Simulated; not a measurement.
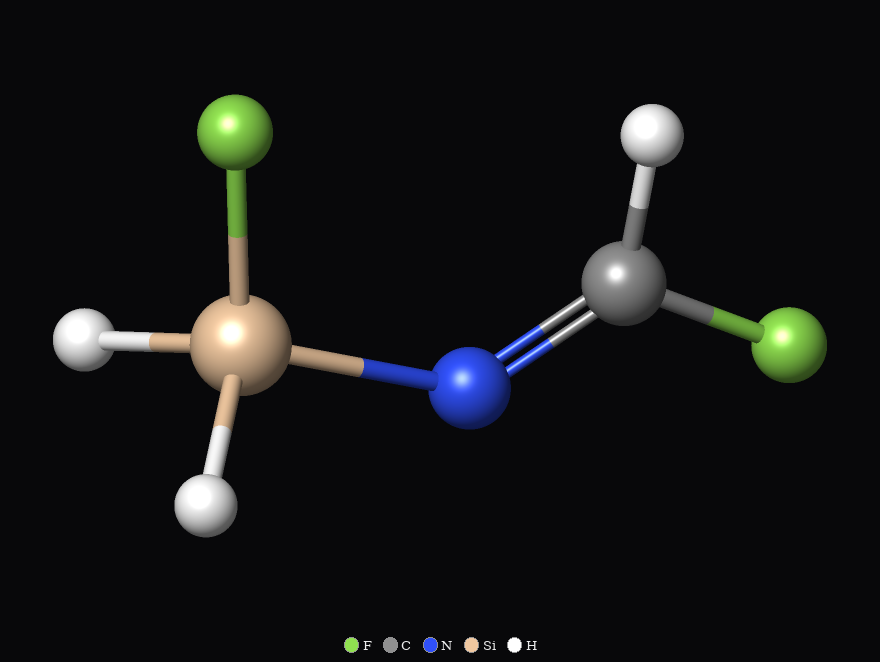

Harmonic vibrations computed with RKS PBE0-D4/def2-TZVP at a stationary point of the same level.

**Minimum or transition state?**

A minimum: no imaginary frequency, and the lowest mode lies at 93 cm⁻¹.

**How many vibrational modes are there, and where do they lie?**

18 modes: 93, 148, 180, 341, 501, 683, 751, 849, 882, 947, 962, 1008, 1149, 1377, 1834, 2273, 2277, 3120 cm⁻¹.

The PBE0-D4/def2-TZVP vibrational analysis behind this (8 atoms in its input) took 2.3 min of wall time on 2 threads of Arm Neoverse V1. The host was shared, so the time is rough. The program was a development build.
